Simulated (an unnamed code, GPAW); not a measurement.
# A C8 chain between two In chains: relaxation, then transmission at several levels

Aim: the conductance of a C8 chain between two In chains after relaxation, and whether geometry, basis or functional moves it most.

Method: unnamed-code plane waves; relaxation of the junction with the lead ends held, in the first sound run; inputs show where later runs differ, in GPAW 26.7.0 and the unnamed code.

## (1) The structure

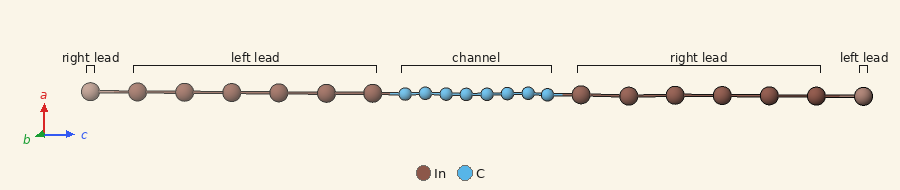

The cell as given, from the side, with the c axis across the page (indium brown, carbon blue). Some periodic images of atoms are drawn too.

The cell holds 20 atoms: 12 In and 8 C. Cell: a = 9.000 Å, b = 9.000 Å, c = 45.481 Å, α = 90.0°, β = 90.0°, γ = 90.0°. Regions: left lead, 6 atoms (6 In); channel, 8 atoms (8 C); right lead, 6 atoms (6 In). Vacuum lies along a and b. The structure is stacked along c, and the current runs across the ab planes.

## (2) Relaxation

Transmission follows bond lengths closely, so the atoms between the held lead ends are relaxed first, from a slightly shaken start that lets symmetry break.

The input, input.yaml:

```yaml
crystal:
  lattice:
    - [9.0, 0.0, 0.0]
    - [0.0, 9.0, 0.0]
    - [0.0, 0.0, 45.4814]
  atoms:
    - { symbol: In, position: [0.5, 0.5, 0.0324308399] }
    - { symbol: In, position: [0.5, 0.5, 0.0972925196] }
    - { symbol: In, position: [0.5, 0.5, 0.1621541993] }
    - { symbol: In, position: [0.5, 0.5, 0.227015879] }
    - { symbol: In, position: [0.4988011051, 0.5040122503, 0.2927989473] }
    - { symbol: In, position: [0.5010574531, 0.5013804473, 0.3564163264] }
    - { symbol: C, position: [0.496952931, 0.4969987979, 0.4010594894] }
    - { symbol: C, position: [0.5030973494, 0.4998123603, 0.4288467016] }
    - { symbol: C, position: [0.4978667652, 0.4963739426, 0.4574318595] }
    - { symbol: C, position: [0.4971947694, 0.501997189, 0.4852808665] }
    - { symbol: C, position: [0.4984774279, 0.4992024053, 0.5137898116] }
    - { symbol: C, position: [0.5041022748, 0.4959452819, 0.5418032746] }
    - { symbol: C, position: [0.5071232505, 0.4914960325, 0.5703098676] }
    - { symbol: C, position: [0.4975876467, 0.5003885055, 0.5971507849] }
    - { symbol: In, position: [0.4992157351, 0.4999052411, 0.6433732397] }
    - { symbol: In, position: [0.4920387557, 0.5021547854, 0.709175752] }
    - { symbol: In, position: [0.5, 0.5, 0.772984121] }
    - { symbol: In, position: [0.5, 0.5, 0.8378458007] }
    - { symbol: In, position: [0.5, 0.5, 0.9027074804] }
    - { symbol: In, position: [0.5, 0.5, 0.9675691601] }
kpoints:
  mp_grid: { grid: [1, 1, 2] }
hamiltonian:
  xc: pbe
scf:
  occupations: { method: fermi_dirac, width: 0.1 }
relax:
  f_tol: 0.03
  max_steps: 80
  constraints: [{ sites: [0, 1, 2, 3, 16, 17, 18, 19] }]
```

Command:

```console
$ dft run input.yaml --threads 4 --pin off --max-ram 8192MiB --backend cpu --events-out ev --progress --plain --runs-dir out
```

Numbers of over 12 decimals in the logs are rounded to 6 here.

Log:

```text
Engine: dft, x86_64-unknown-linux-gnu
Pseudopotentials: kind: paw
Pseudopotential: In, paw, valence charge 13, recommended cutoff 420 eV (normal), In.paw
Pseudopotential: C, paw, valence charge 4, recommended cutoff 420 eV (normal), C.paw
Functional definition: PBE
  parameter kappa = 0.804
  parameter beta = 0.066725
  exchange = pbe_x(kappa = kappa, mu = beta*pi^2/3)
  correlation = pbe_c(beta = beta)
Crystal: 20 atoms, lattice volume = 3683.993 Å³
Basis set: ecut = 420 eV, 71941 PW (Γ), exchange–correlation on 128×128×640 points (8 copies of the dense FFT grid, shifted against one another)
Bands: 114, of which v1, the nominal top of the filled ones, is band 94 counted from 1 (93 counted from 0)
Symmetry: 1 space group operations
Space group: P1 (ITA 1), of the structure as read, at distance tolerance 1.5e-4 Å
k-points: 2
Non-local potential: In, projectors of the file, l = 0: 2, l = 1: 2, l = 2: 2, l = 3: 2
Non-local potential: C, projectors of the file, l = 0: 2, l = 1: 2, l = 2: 1
PAW form: soft (Blöchl's): semilocal exchange-correlation on the pseudo side does not see the compensation charge
PAW one-centre angular grid: In, 590 points (default); XC on 64 Gauss nodes
PAW one-centre angular grid: C, 110 points (default); XC on 64 Gauss nodes
Initial density: superposition of atomic densities (neutral atoms: chi_scale 0, normalization atom), corrected by the library's trained network
Initial wavefunctions: pseudopotential atomic-orbital guess
Functional: x = pbe(κ = 0.804, μ = 0.219515), c = pbe(β = 0.066725)
SCF iter   1: F=—  HF=-69158.087775 eV  |F-HF|=—  |Δ(HF+E_count)|=         —  Δρ=2.26e-3  dr2=1.56e0  ethr=1.77e-3  ⟨swp⟩=6.0  Hψ=980  notcnv=0
preconditioner: auto → LDOS  [metal: Δε(μ)=0.077 eV  Ē_g=12.712 eV  σ=0.100 eV  W_gap=0.19  n_scr=308 (ndim 8)  ℏωp=8.3 eV  f_vac=0.731  D(μ)=27.34/eV (n_scr^D=104)  β→1.0]
SCF iter   2: F=—  HF=-69158.028545 eV  |F-HF|=—  |Δ(HF+E_count)|=   5.92e-2  Δρ=1.60e-3  dr2=2.44e-1  ethr=8.27e-4  ⟨swp⟩=3.0  Hψ=504  notcnv=0
SCF iter   3: F=—  HF=-69158.006980 eV  |F-HF|=—  |Δ(HF+E_count)|=   2.16e-2  Δρ=7.11e-4  dr2=5.55e-2  ethr=1.30e-4  ⟨swp⟩=2.0  Hψ=456  notcnv=0
SCF iter   4: F=—  HF=-69157.998222 eV  |F-HF|=—  |Δ(HF+E_count)|=   8.76e-3  Δρ=2.62e-4  dr2=1.20e-2  ethr=2.95e-5  ⟨swp⟩=2.0  Hψ=414  notcnv=0
SCF iter   5: F=—  HF=-69157.997610 eV  |F-HF|=—  |Δ(HF+E_count)|=   6.12e-4  Δρ=1.38e-4  dr2=2.30e-3  ethr=6.38e-6  ⟨swp⟩=2.0  Hψ=286  notcnv=0
SCF iter   6: F=—  HF=-69157.997354 eV  |F-HF|=—  |Δ(HF+E_count)|=   2.56e-4  Δρ=5.80e-5  dr2=3.25e-4  ethr=1.22e-6  ⟨swp⟩=2.0  Hψ=422  notcnv=0
SCF iter   7: F=—  HF=-69157.997351 eV  |F-HF|=—  |Δ(HF+E_count)|=   3.44e-6  Δρ=2.23e-5  dr2=6.26e-5  ethr=1.73e-7  ⟨swp⟩=2.0  Hψ=338  notcnv=0
SCF iter   8: F=-69157.997348 eV  HF=-69157.997353 eV  |F-HF|=4.65e-6  |Δ(HF+E_count)|=   2.30e-6  Δρ=1.11e-5  dr2=1.06e-5  ethr=1.20e-8  ⟨swp⟩=5.0  Hψ=857  notcnv=0
SCF 1 converged in 8 iterations: F = -69157.997348 eV  dr2 = 1.06e-5
  greatest PAW one-centre occupation: 0.983 electrons in one spin orbital (limit 2), on the In atom at site 14 (counted from 0), in its partial waves of l = 2
relax step   1: F+E_penalty+E_count = -69157.99734842 eV  Δ(F+E_penalty+E_count) = +0.000e0 eV  max|allowed force component| = 3.476e0 eV/Å  Δτ_max = 0.0000 Å  (8 SCF iters, dr2 threshold 2.25e-5 eV, accepted)
Initial density: handed on by an earlier stage of this run
Initial wavefunctions: those handed on with the density
iter 1 solved again at ethr=8.85e-5 eV; its pass at ethr=3.10e-3 eV (dr2=1.66e-1 eV) is discarded
SCF iter   1: F=—  HF=-69158.179338 eV  |F-HF|=—  |Δ(HF+E_count)|=         —  Δρ=1.41e-3  dr2=1.49e-1  ethr=8.85e-5  ⟨swp⟩=2.0  Hψ=680  notcnv=0
preconditioner: auto → LDOS  [metal: Δε(μ)=0.081 eV  Ē_g=12.635 eV  σ=0.100 eV  W_gap=0.20  n_scr=308 (ndim 8)  ℏωp=8.3 eV  f_vac=0.728  D(μ)=27.57/eV (n_scr^D=104)  β→1.0]
SCF iter   2: F=—  HF=-69158.162313 eV  |F-HF|=—  |Δ(HF+E_count)|=   1.70e-2  Δρ=8.33e-4  dr2=4.03e-2  ethr=7.93e-5  ⟨swp⟩=3.0  Hψ=417  notcnv=0
SCF iter   3: F=—  HF=-69158.153923 eV  |F-HF|=—  |Δ(HF+E_count)|=   8.39e-3  Δρ=1.88e-4  dr2=4.17e-3  ethr=2.14e-5  ⟨swp⟩=2.0  Hψ=418  notcnv=0
SCF iter   4: F=—  HF=-69158.153618 eV  |F-HF|=—  |Δ(HF+E_count)|=   3.05e-4  Δρ=9.84e-5  dr2=1.09e-3  ethr=2.22e-6  ⟨swp⟩=2.0  Hψ=406  notcnv=0
SCF iter   5: F=—  HF=-69158.153553 eV  |F-HF|=—  |Δ(HF+E_count)|=   6.57e-5  Δρ=3.40e-5  dr2=2.23e-4  ethr=5.81e-7  ⟨swp⟩=2.0  Hψ=276  notcnv=0
SCF iter   6: F=-69158.153534 eV  HF=-69158.153555 eV  |F-HF|=2.18e-5  |Δ(HF+E_count)|=   2.64e-6  Δρ=2.04e-5  dr2=3.81e-5  ethr=5.32e-8  ⟨swp⟩=3.0  Hψ=872  notcnv=0
SCF 2 converged in 6 iterations: F = -69158.153534 eV  dr2 = 3.81e-5
relax step   2: F+E_penalty+E_count = -69158.15353358 eV  Δ(F+E_penalty+E_count) = -1.562e-1 eV  max|allowed force component| = 1.114e0 eV/Å  Δτ_max = 0.0694 Å  (6 SCF iters, dr2 threshold 1.00e-4 eV, accepted)
iter 1 solved again at ethr=2.01e-4 eV; its pass at ethr=3.10e-3 eV (dr2=3.78e-1 eV) is discarded
SCF iter   1: F=—  HF=-69158.289915 eV  |F-HF|=—  |Δ(HF+E_count)|=         —  Δρ=1.36e-3  dr2=2.02e-1  ethr=2.01e-4  ⟨swp⟩=1.0  Hψ=716  notcnv=0
preconditioner: auto → LDOS  [metal: Δε(μ)=0.091 eV  Ē_g=12.641 eV  σ=0.100 eV  W_gap=0.22  n_scr=308 (ndim 8)  ℏωp=8.3 eV  f_vac=0.728  D(μ)=27.64/eV (n_scr^D=104)  β→1.0]
SCF iter   2: F=—  HF=-69158.277436 eV  |F-HF|=—  |Δ(HF+E_count)|=   1.25e-2  Δρ=9.86e-4  dr2=5.47e-2  ethr=1.07e-4  ⟨swp⟩=2.0  Hψ=426  notcnv=0
SCF iter   3: F=—  HF=-69158.266500 eV  |F-HF|=—  |Δ(HF+E_count)|=   1.09e-2  Δρ=2.90e-4  dr2=7.57e-3  ethr=2.91e-5  ⟨swp⟩=2.0  Hψ=408  notcnv=0
SCF iter   4: F=—  HF=-69158.265483 eV  |F-HF|=—  |Δ(HF+E_count)|=   1.02e-3  Δρ=8.18e-5  dr2=1.05e-3  ethr=4.03e-6  ⟨swp⟩=2.0  Hψ=400  notcnv=0
SCF iter   5: F=—  HF=-69158.265474 eV  |F-HF|=—  |Δ(HF+E_count)|=   9.62e-6  Δρ=4.26e-5  dr2=3.02e-4  ethr=5.56e-7  ⟨swp⟩=2.0  Hψ=418  notcnv=0
SCF iter   6: F=-69158.265434 eV  HF=-69158.265477 eV  |F-HF|=4.33e-5  |Δ(HF+E_count)|=   3.43e-6  Δρ=2.91e-5  dr2=6.89e-5  ethr=4.13e-8  ⟨swp⟩=3.0  Hψ=886  notcnv=0
SCF 3 converged in 6 iterations: F = -69158.265434 eV  dr2 = 6.89e-5
relax step   3: F+E_penalty+E_count = -69158.26543377 eV  Δ(F+E_penalty+E_count) = -1.119e-1 eV  max|allowed force component| = 6.097e-1 eV/Å  Δτ_max = 0.1950 Å  (6 SCF iters, dr2 threshold 7.76e-5 eV, accepted)
[... from here on, the SCF cycles and remarks between the steps are left out ...]
relax step   4: F+E_penalty+E_count = -69158.41461100 eV  Δ(F+E_penalty+E_count) = -1.492e-1 eV  max|allowed force component| = 8.513e-1 eV/Å  Δτ_max = 0.1953 Å  (7 SCF iters, dr2 threshold 3.82e-5 eV, accepted)
relax step   5: F+E_penalty+E_count = -69158.61052622 eV  Δ(F+E_penalty+E_count) = -1.959e-1 eV  max|allowed force component| = 1.037e0 eV/Å  Δτ_max = 0.1954 Å  (6 SCF iters, dr2 threshold 1.00e-4 eV, accepted)
relax step   6: F+E_penalty+E_count = -69158.80356115 eV  Δ(F+E_penalty+E_count) = -1.930e-1 eV  max|allowed force component| = 6.942e-1 eV/Å  Δτ_max = 0.1958 Å  (7 SCF iters, dr2 threshold 1.00e-4 eV, accepted)
relax step   7: F+E_penalty+E_count = -69158.91760024 eV  Δ(F+E_penalty+E_count) = -1.140e-1 eV  max|allowed force component| = 3.301e-1 eV/Å  Δτ_max = 0.1950 Å  (7 SCF iters, dr2 threshold 1.00e-4 eV, accepted)
relax step   8: F+E_penalty+E_count = -69158.94230205 eV  Δ(F+E_penalty+E_count) = -2.470e-2 eV  max|allowed force component| = 1.534e-1 eV/Å  Δτ_max = 0.2000 Å  (8 SCF iters, dr2 threshold 2.46e-5 eV, accepted)
relax step   9: F+E_penalty+E_count = -69158.94428011 eV  Δ(F+E_penalty+E_count) = -1.978e-3 eV  max|allowed force component| = 1.436e-2 eV/Å  Δτ_max = 0.0547 Å  (7 SCF iters, dr2 threshold 5.08e-6 eV, accepted)
relax step  10: F+E_penalty+E_count = -69158.94428230 eV  Δ(F+E_penalty+E_count) = -2.186e-6 eV  max|allowed force component| = 1.365e-2 eV/Å  Δτ_max = 0.0000 Å  (5 SCF iters, accepted)
relax step  11: F+E_penalty+E_count = -69158.94482721 eV  Δ(F+E_penalty+E_count) = -5.449e-4 eV  max|allowed force component| = 2.033e-2 eV/Å  Δτ_max = 0.0402 Å  (9 SCF iters, accepted)
relax step  12: F+E_penalty+E_count = -69158.94542179 eV  Δ(F+E_penalty+E_count) = -5.946e-4 eV  max|allowed force component| = 1.601e-2 eV/Å  Δτ_max = 0.0625 Å  (9 SCF iters, accepted)
SCF iter   1: F=—  HF=-69159.012269 eV  |F-HF|=—  |Δ(HF+E_count)|=         —  Δρ=2.67e-3  dr2=1.79e-1  ethr=8.31e-4  ⟨swp⟩=4.0  Hψ=550  notcnv=0
preconditioner: auto → LDOS  [metal: Δε(μ)=0.052 eV  Ē_g=12.562 eV  σ=0.100 eV  W_gap=0.13  n_scr=308 (ndim 8)  ℏωp=8.3 eV  f_vac=0.725  D(μ)=25.85/eV (n_scr^D=96)  β→1.0]
SCF iter   2: F=—  HF=-69158.982178 eV  |F-HF|=—  |Δ(HF+E_count)|=   3.01e-2  Δρ=1.23e-3  dr2=9.17e-2  ethr=9.53e-5  ⟨swp⟩=3.0  Hψ=515  notcnv=0
SCF iter   3: F=—  HF=-69158.945732 eV  |F-HF|=—  |Δ(HF+E_count)|=   3.64e-2  Δρ=1.58e-4  dr2=1.10e-3  ethr=4.88e-5  ⟨swp⟩=3.0  Hψ=414  notcnv=0
SCF iter   4: F=—  HF=-69158.945648 eV  |F-HF|=—  |Δ(HF+E_count)|=   8.47e-5  Δρ=8.58e-5  dr2=5.15e-4  ethr=5.87e-7  ⟨swp⟩=3.0  Hψ=435  notcnv=0
SCF iter   5: F=—  HF=-69158.945577 eV  |F-HF|=—  |Δ(HF+E_count)|=   7.05e-5  Δρ=2.42e-5  dr2=3.66e-5  ethr=2.74e-7  ⟨swp⟩=2.0  Hψ=406  notcnv=0
SCF iter   6: F=—  HF=-69158.945912 eV  |F-HF|=—  |Δ(HF+E_count)|=   3.35e-4  Δρ=6.89e-6  dr2=4.16e-6  ethr=1.95e-8  ⟨swp⟩=2.0  Hψ=406  notcnv=0
SCF iter   7: F=—  HF=-69158.945913 eV  |F-HF|=—  |Δ(HF+E_count)|=   1.42e-6  Δρ=2.93e-6  dr2=8.69e-7  ethr=2.21e-9  ⟨swp⟩=2.0  Hψ=284  notcnv=0
SCF iter   8: F=—  HF=-69158.945914 eV  |F-HF|=—  |Δ(HF+E_count)|=   2.89e-7  Δρ=1.51e-6  dr2=2.25e-7  ethr=4.62e-10  ⟨swp⟩=2.5  Hψ=423  notcnv=0
SCF iter   9: F=-69158.945914 eV  HF=-69158.945914 eV  |F-HF|=2.76e-8  |Δ(HF+E_count)|=   3.58e-8  Δρ=6.65e-7  dr2=5.25e-8  ethr=5.32e-11  ⟨swp⟩=5.0  Hψ=848  notcnv=0
SCF 13 converged in 9 iterations: F = -69158.945914 eV  dr2 = 5.25e-8
relax step  13: F+E_penalty+E_count = -69158.94591358 eV  Δ(F+E_penalty+E_count) = -4.918e-4 eV  max|allowed force component| = 1.668e-2 eV/Å  Δτ_max = 0.0623 Å  (9 SCF iters, accepted)
SCF converged after 9 iterations
Free energy (F): -69158.945914 eV
Harris-Foulkes:  -69158.945914 eV  (|F-HF|=2.76e-8)
Internal energy: -69158.142871 eV  (E = F + TS)
E sigma→0 (E₀):  -69158.544392 eV
Entropy (-TS):   -0.803043 eV (-40.152 meV/atom)
Fermi energy:    -2.243208 eV
--- Per-component energies (eV) ---
  E_band       = -2586.949966
  E_kinetic    = 3572.421899
  E_local      = -37805.401867  (includes V_loc(G=0)·N_el)
  E_nonlocal   = 4610.456975
  E_hartree    = 16141.840660
  E_xc         = -2948.428487
  E_vxc        = -1634.011068  (∫ρ·V_xc dr)
  E_paw        = -50602.662040  (= ΣΔE_a)
  E_vpaw       = -3614.095514  (= ΣTr[D̂ρ^β])
  E_aug_tail   = 0.000370  (compensation charges beyond the density's cutoff)
  E_ewald      = -2126.370381
  E_smearing   = -0.803043  (= −TS)
  E_closure    = -0.000000  (closes the sum)
  Σ components = -69158.945914   (vs F -69158.945914, Δ=0.00e0)
--- Forces (eV/Å), atoms counted from 1 ---
  atom   1  In     0.00266583    -0.00048077     0.05250173
  atom   2  In     0.00719473    -0.00238226     0.13749477
  atom   3  In    -0.03890440     0.01319148     0.01921036
  atom   4  In     0.03030201    -0.01083761     0.12196110
  atom   5  In     0.00524628    -0.00061523     0.00117158
  atom   6  In    -0.00021383    -0.00109803     0.00491276
  atom   7  C     -0.00263951    -0.00290278    -0.00773088
  atom   8  C     -0.00118079     0.01153829     0.01373905
  atom   9  C     -0.00249479    -0.01593789    -0.01201850
  atom  10  C      0.00362867     0.01668057     0.01021913
  atom  11  C     -0.00717192    -0.00951998    -0.01310916
  atom  12  C      0.00092499     0.00710815     0.00588064
  atom  13  C     -0.00697564    -0.00137450    -0.00180412
  atom  14  C      0.00748319    -0.00197225    -0.00639574
  atom  15  In    -0.00144311    -0.00032041     0.00214101
  atom  16  In     0.00033480     0.00129002    -0.00087564
  atom  17  In     0.03218673    -0.01356006    -0.11672671
  atom  18  In    -0.03769351     0.01482715    -0.02194949
  atom  19  In     0.00685235    -0.00243508    -0.13691317
  atom  20  In     0.00187842    -0.00119941    -0.05163285
  max |Σ_I F_I| component: 7.59e-5 eV/Å
--- Relaxed structure (13 steps of the walk, 13 accepted, 0 SCFs on fresh bases) ---
  F+E_penalty+E_count = -69158.94591358 eV   max|allowed force component| = 1.668e-2 eV/Å
  atoms:
    - { symbol: In, position: [0.5, 0.5, 0.0324308399] }
    - { symbol: In, position: [0.5, 0.5, 0.097293] }
    - { symbol: In, position: [0.5, 0.5, 0.1621541993] }
    - { symbol: In, position: [0.5, 0.5, 0.227015879] }
    - { symbol: In, position: [0.386098, 0.540167, 0.291486] }
    - { symbol: In, position: [0.538333, 0.482696, 0.354540] }
    - { symbol: C, position: [0.478847, 0.505012, 0.401019] }
    - { symbol: C, position: [0.482059, 0.503578, 0.428504] }
    - { symbol: C, position: [0.481788, 0.503858, 0.458013] }
    - { symbol: C, position: [0.481673, 0.503512, 0.485393] }
    - { symbol: C, position: [0.481592, 0.503905, 0.514702] }
    - { symbol: C, position: [0.481152, 0.504033, 0.542082] }
    - { symbol: C, position: [0.480977, 0.504358, 0.571586] }
    - { symbol: C, position: [0.477071, 0.506102, 0.599073] }
    - { symbol: In, position: [0.539233, 0.479724, 0.645320] }
    - { symbol: In, position: [0.390715, 0.543892, 0.708394] }
    - { symbol: In, position: [0.5, 0.5, 0.772984121] }
    - { symbol: In, position: [0.5, 0.5, 0.8378458007] }
    - { symbol: In, position: [0.5, 0.5, 0.902707] }
    - { symbol: In, position: [0.5, 0.5, 0.9675691601] }
```

Run time: 96 s. Hardware: 4 threads of Intel Xeon 6975P-C (Granite Rapids), shared host; peak memory 4.8 GiB; 6.1 min of CPU time.

Relaxation path:

| step | energy less that of the first step (eV) | largest force component (eV/Å) |
| --- | --- | --- |
| 1 | 0.0000 | 3.4760 |
| 2 | -0.1562 | 1.1143 |
| 3 | -0.2681 | 0.6097 |
| 4 | -0.4173 | 0.8513 |
| 5 | -0.6132 | 1.0368 |
| 6 | -0.8062 | 0.6942 |
| 7 | -0.9203 | 0.3301 |
| 8 | -0.9450 | 0.1534 |
| 9 | -0.9469 | 0.0144 |
| 10 | -0.9469 | 0.0137 |
| 11 | -0.9475 | 0.0203 |
| 12 | -0.9481 | 0.0160 |
| 13 | -0.9486 | 0.0167 |

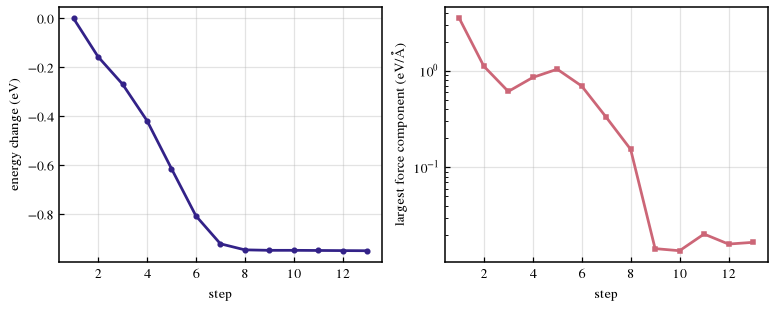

Energy and largest force along the relaxation.

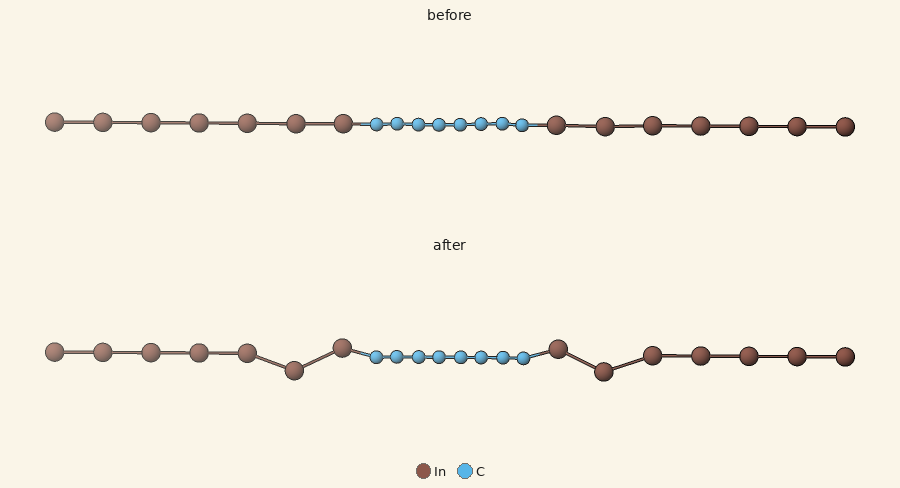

Before and after, at one scale.

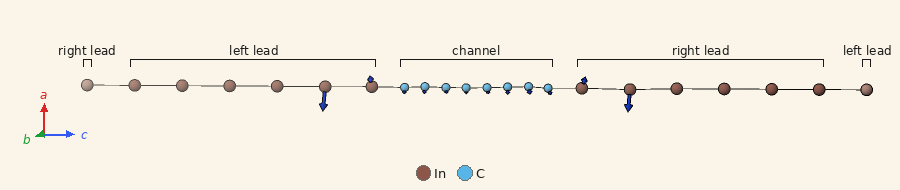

Displacements in the relaxation, exaggerated; the longest in the cell stands for 1.07 Å. Some periodic images of atoms are drawn too.

The atoms that moved most (Å):

| atom | dx | dy | dz | length |
| --- | --- | --- | --- | --- |
| In5 | -1.014 | 0.325 | -0.060 | 1.067 |
| In16 | -0.912 | 0.376 | -0.036 | 0.987 |
| In15 | 0.360 | -0.182 | 0.089 | 0.413 |
| In6 | 0.335 | -0.168 | -0.085 | 0.385 |
| C13 | -0.235 | 0.116 | 0.058 | 0.269 |
| C12 | -0.207 | 0.073 | 0.013 | 0.219 |
| C14 | -0.185 | 0.051 | 0.087 | 0.211 |
| C8 | -0.189 | 0.034 | -0.016 | 0.193 |

This step gave:

| Property | Result |
| --- | --- |
| free energy | -69158.9459 eV |
| smearing term TS | 0.8030 eV |
| symmetry operations | 1 |

The relaxation lowered the energy of the cell by 0.949 eV.

(Part 1 of 4 ends here.)

[Logs are printed without paths, hosts, clocks, repeated set-up lines and the standing remarks that a program may print on its own settings, such as how far it seeks lower states.]

[Hosts, paths, dates, database ids (printed as entryN), source tags and the programs' standing remarks are cut or masked in the printed files.]
